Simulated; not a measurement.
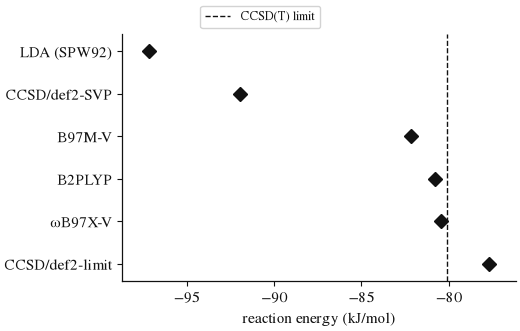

Electronic reaction energy of CH₈ClNSi₂ (C[SiH2]N[SiH2]Cl) + CH₇BOSi (CB[SiH2]O) → Si₂H₅OCl (O[SiH2][SiH2]Cl) + C₂H₁₀BNSi (CBN[SiH2]C) (SMILES in brackets) at several levels (functionals in def2-TZVPP unless a basis is named), isolated molecules at PBE0-D4 triple-zeta geometries, minima by their frequencies, no zero-point or thermal terms. The line is frozen-core CCSD(T) at the basis limit (MP2 extrapolated from triple and quadruple zeta, plus CCSD(T) less MP2 in a smaller set). B2PLYP holds a correlation term that converges slowly with the basis, so part of the distance to the limit is basis error. No dispersion term is added to B2PLYP. The distance of CCSD/def2-SVP to the limit includes basis error.

Q: Which level comes closest to the line (CCSD(T) limit), and which misses most?

A: Closest ωB97X-V (−80.4 kJ/mol), against −80.1 kJ/mol; farthest LDA (SPW92) (−97.2 kJ/mol).

Q: What range do the values span, the line included?

A: From −97.2 kJ/mol (LDA (SPW92)) to −77.7 kJ/mol (CCSD/def2-limit).

Caveats: one conformer of each flexible molecule.
